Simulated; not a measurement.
# Sm3GaB, from a guessed structure to a relaxed one, part 2 of 2

Starting from a made-up structure for Sm3GaB, the aim is the relaxed cell, its shortest contacts and, where a second run follows, its electronic structure.

DFT, PBEsol, plane-wave PAW, default files, scalar-relativistic, ferromagnetic start, cell and ions relaxed at zero pressure (the session's first sound run).

So far: Starting point; Relaxing cell and atoms. The relaxed cell has a = 5.038 Å (conventional setting).

In doubt: a part-filled 4f shell, where there is one, can sit in one of many states, so energies may not be the lowest and differences between runs may mislead; derivatives with an open 4f shell can jump between states, which bears on forces and vibrations.

## Step 3: Electronic structure of the relaxed cell

A second self-consistent run takes a narrower smearing and the mesh shown in its input; the bands follow along the standard path of the relaxed lattice.

This step: DFT, PBEsol, plane-wave PAW, default files, scalar-relativistic, ferromagnetic start, bands and density of states at the relaxed cell.

input.yaml reads:

```yaml
crystal:
  lattice:
    - [5.0378857236, 0.0, 0.0]
    - [0.0, 5.0378857236, 0.0]
    - [0.0, 0.0, 5.0378857236]
  atoms:
    - { symbol: Sm, position: [0.0, 0.5, 0.5], spin: 5.4 }
    - { symbol: Sm, position: [0.5, 0.5, 0.0], spin: 5.4 }
    - { symbol: Sm, position: [0.5, 0.0, 0.5], spin: 5.4 }
    - { symbol: Ga, position: [0.0, 0.0, 0.0] }
    - { symbol: B, position: [0.5, 0.5, 0.5] }
magnetization:
  spin_polarized: true
kpoints:
  mp_grid: { grid: [6, 6, 6] }
  band_path:
    path:
      - [[0.0, 0.0, 0.0], [0.0, 0.5, 0.0], [0.5, 0.5, 0.0], [0.0, 0.0, 0.0], [0.5, 0.5, 0.5], [0.0, 0.5, 0.0]]
      - [[0.5, 0.5, 0.0], [0.5, 0.5, 0.5]]
    npoints: 13
scf:
  occupations: { method: fermi_dirac, width: 0.03 }
  n_extra_bands: 18
hamiltonian:
  xc: pbesol
  pseudopotentials: { kind: paw }
output:
  forces: true
  stress: true
  write_bands: true
  dos: { projected: true }
  write_density: true
  write_potential: true
  elf: true
  volumetric_format: npy
```

Command:

```sh
$ dft run input.yaml --threads 4 --pin off --max-ram 10240MiB --backend cpu --events-out ev --progress --plain --runs-dir out
```

Numbers of over 12 decimals in the logs are rounded to 6 here.

The program printed:

```text
Sm: projections on atomic orbitals take those of the free atom [Kr 4d10] 4f6 5s2 5p6 5d0 6s2, of charge +0.00 (hamiltonian.pseudopotentials.projection_atoms); the dataset's partial waves leave at most 1.0e-3 of an orbital's norm unspanned inside its sphere
[...]
Crystal: 5 atoms, lattice volume = 127.863 Å³
Basis set: ecut = 420 eV, 2517 PW (Γ), exchange–correlation on 72×72×72 points (8 copies of the dense FFT grid, shifted against one another)
Bands: 50, of which v1, the nominal top of the filled ones, is band 32 counted from 1 (31 counted from 0)
Symmetry: 48 space group operations
[...]
k-points: 20 of 216
[...]
Starting moments: Σ|m| = 16.2 μB on 3 of 5 sites
[...]
SCF iter   1: F=—  HF=-28331.667572 eV  |F-HF|=—  |Δ(HF+E_count)|=         —  Δρ=3.46e-2 (↑3.15e-2 ↓3.46e-2)  dr2=1.69e1  dr2_m=1.55e-1  M=16.959 μB ∫|m|=17.188 μB  β_m=0.30  ethr=3.10e-3  ⟨swp⟩=6.2  Hψ=7088  notcnv=0
[...]
SCF iter  13: F=-28329.788034 eV  HF=-28329.788034 eV  |F-HF|=2.50e-8  |Δ(HF+E_count)|=   6.99e-8  Δρ=3.35e-6 (↑3.35e-6 ↓1.64e-6)  dr2=3.15e-8  dr2_m=4.40e-9  M=18.161 μB ∫|m|=18.166 μB  ethr=1.10e-10  ⟨swp⟩=11.8  Hψ=14598  notcnv=0
SCF 1 converged in 13 iterations: F = -28329.788034 eV  dr2 = 3.15e-8
[...]
NSCF: frozen V_eff on 80 k-points
SCF converged after 13 iterations
Magnetization: 18.1610 μB (41.0805 up, 22.9195 down)
Absolute magnetization: 18.1641 μB (∫|ρ↑−ρ↓|, with the PAW one-centre terms)
[...]
Per-site moments (μB) at R_I (Å): [(5.430019, 1.039064), (5.430019, 1.039064), (5.430019, 1.039064), (0.098357, 1.469458), (0.080287, 1.039064)]
Free energy (F): -28329.788034 eV
[...]
Internal energy: -28329.718772 eV  (E = F + TS)
E sigma→0 (E₀):  -28329.753403 eV
Entropy (-TS):   -0.069262 eV (-13.852 meV/atom)
Fermi energy:    10.625799 eV
[...]
--- Stress (GPa, compression-positive) ---
       -0.069950       0.000000       0.000000
        0.000000      -0.069950       0.000000
       -0.000000       0.000000      -0.069950
  P = ⅓ Tr σ = -0.0700 GPa (-0.700 kbar)
--- Band table (eV; the first three rows and the last of 40) ---
  k-point 0 ↑: bands = [... 28 lower, 10.2174, 10.2174, 10.3179, 10.3443, 10.3443, 10.3443, 10.3610, 10.3610, ... 14 higher]
  k-point 1 ↑: bands = [... 28 lower, 10.2870, 10.2881, 10.3138, 10.3138, 10.3248, 10.3476, 10.3682, 10.3682, ... 14 higher]
  k-point 2 ↑: bands = [... 28 lower, 10.2565, 10.2971, 10.3026, 10.3026, 10.3463, 10.3463, 10.3484, 10.3660, ... 14 higher]
  k-point 19 ↓: bands = [... 28 lower, 13.5838, 13.5838, 13.5838, 13.7387, 13.7387, 13.7387, 14.1219, 14.1219, ... 14 higher]
```

Elapsed: 11 s, on 4 threads of Intel Xeon Platinum 8488C (Sapphire Rapids), shared host; peak memory 0.84 GiB.

This step gave:

| Item | Value |
| --- | --- |
| free energy | -28329.7880 eV |
| energy at zero smearing | -28329.7534 eV |
| smearing term TS | 0.06926 eV |
| Fermi energy | 10.63 eV |
| magnetization | 18.16 μB |
| absolute magnetization | 18.16 μB |
| site moments | 5.430, 5.430, 5.430, 0.09836, 0.08029 μB |
| pressure | -0.06995 GPa |

From bands.tsv, the bands that come nearest the Fermi level along the path, at its corners, in eV from the Fermi level:

```tsv
point	band_40_up	band_41_up	band_42_up	band_43_up	band_44_up	band_21_dn	band_23_dn	band_24_dn
Γ	-0.01	-0.01	-0.01	-0.01	-0.01	0.65	0.65	1.07
X	-0.01	0.12	0.12	0.29	0.46	0.13	0.70	0.70
M	-0.02	-0.02	0.02	0.10	0.17	-0.54	-0.30	0.12
Γ	-0.01	-0.01	-0.01	-0.01	-0.01	0.65	0.65	1.07
R	0.02	0.02	0.02	0.31	0.31	-2.31	0.38	0.38
X	-0.01	0.12	0.12	0.29	0.46	0.13	0.70	0.70
M	-0.02	-0.02	0.02	0.10	0.17	-0.54	-0.30	0.12
R	0.02	0.02	0.02	0.31	0.31	-2.31	0.38	0.38
```

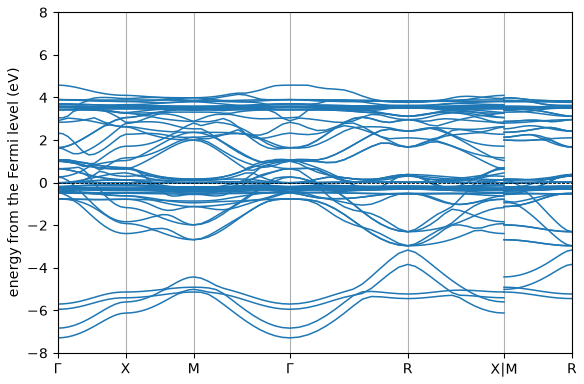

Bands along the path. 34 bands lie wholly below the window drawn.

States per cell as run, both spins, in windows of 1 eV, from dos.tsv (zero at the Fermi level): Near the top, bands beyond those computed are missing, so counts there can be too low.

```
from  to  total
  -8  -7   0.01
  -7  -6   0.48
  -6  -5   2.86
  -5  -4   0.62
  -4  -3   0.03
  -3  -2   1.42
  -2  -1   3.25
  -1   0  21.10
   0   1   7.74
   1   2   3.03
```

Below -8 eV lie 34.0 more states.

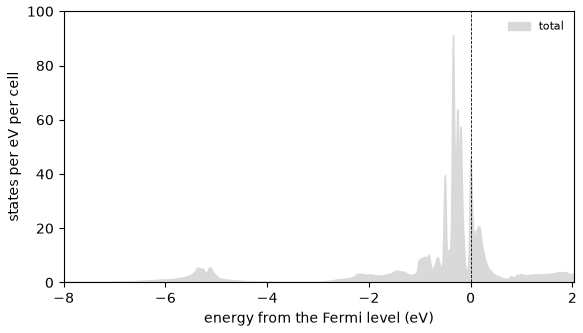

Total density of states, smoothed over about 0.04 eV.

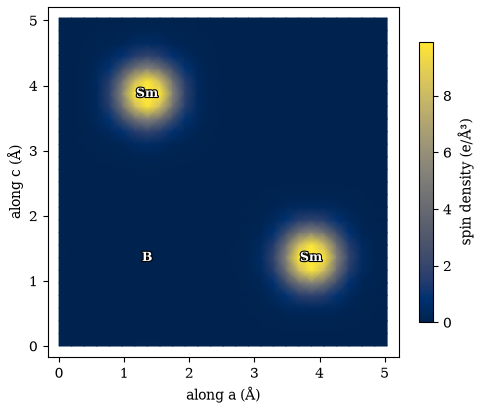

Spin density in the ac plane at fractional y = 0.500, with atoms of Sm and B within 0.2 Å of it. The map starts off the cell's origin, so that atoms lie inside it.

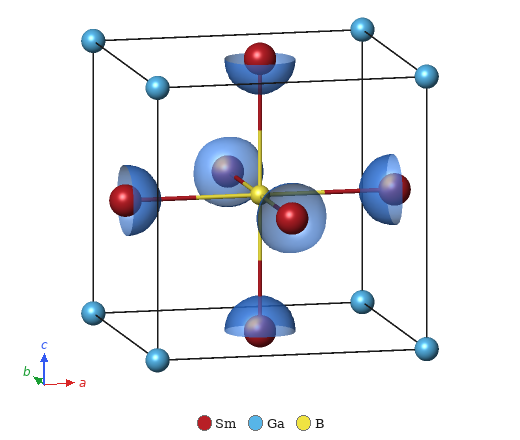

Surface of spin density = 1.2 e/Å³, which holds about 70 % of the integral of its size.

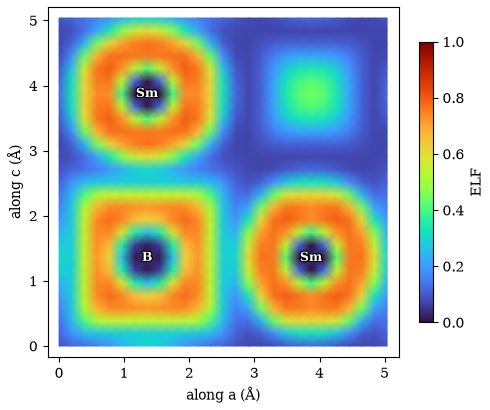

ELF in the ac plane at fractional y = 0.500, with atoms of Sm and B within 0.2 Å of it. It is the smooth field of the valence electrons, not physical close to the nuclei. The map starts off the cell's origin, so that atoms lie inside it.

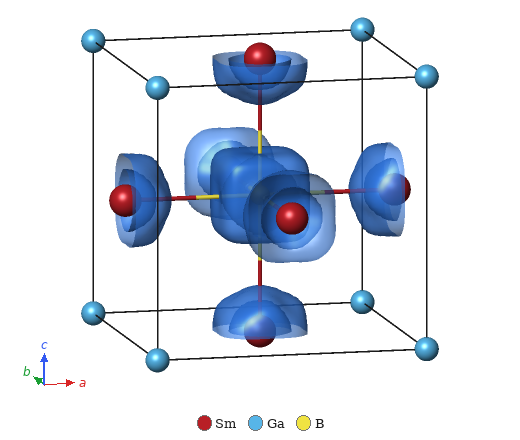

Surface of ELF = 0.72.

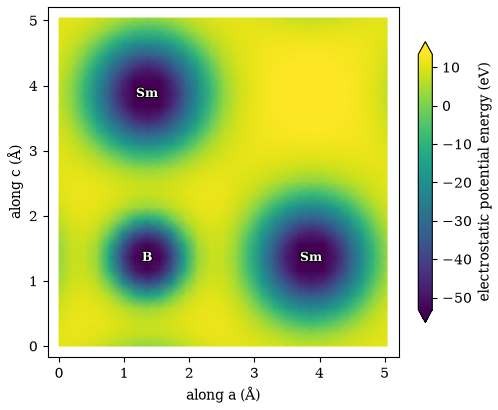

Electrostatic potential energy in the ac plane at fractional y = 0.500, with atoms of Sm and B within 0.2 Å of it. With pseudopotentials it is smooth inside the atoms' cores, unlike the true potential. The map starts off the cell's origin, so that atoms lie inside it.

## Step 4: What came out

```yaml
space_group_relaxed: Pm-3m
conventional_cell: a = 5.038, b = 5.038, c = 5.038 Å; α = 90.0°, β = 90.0°, γ = 90.0°
volume_per_atom: 25.57 Å³ (guess 25.35)
total_moment: 18.19 μB in the cell of 5 atoms
```

Sm3GaB relaxes to Pm-3m with a = 5.038, b = 5.038 and c = 5.038 Å. The guessed volume was near the relaxed one. The space group Pm-3m was held in the relaxation, so the end point is a stationary structure within it and may be a saddle against distortions or other arrangements. The input starts from parallel moments, and no other start was typed. The f shell may be open and has no Hubbard U, so its place in energy and the volume are uncertain. The electronic state may lie above the lowest one. Bands cross the Fermi level, so it is a metal or semimetal at this level. On the 6×6×6 mesh with the narrower smearing (relaxed on 6×6×6) the forces vanish, as symmetry may demand, and the largest stress component is 0.070 GPa, against the relaxation's thresholds of 0.015 eV/Å and 0.05 GPa. The cutoff wasn't tested. Spin-orbit coupling is left out, which can matter for elements this heavy. No dispersion term is used, so weakly bound directions may come out too long. Nothing here tests whether the compound is stable against decomposition.

[Logs are printed without paths, hosts, clocks, repeated set-up lines and the standing remarks that a program may print on its own settings, such as how far it seeks lower states.]

[Hosts, paths, dates, database ids (printed as entryN), source tags and the programs' standing remarks are cut or masked in the printed files.]
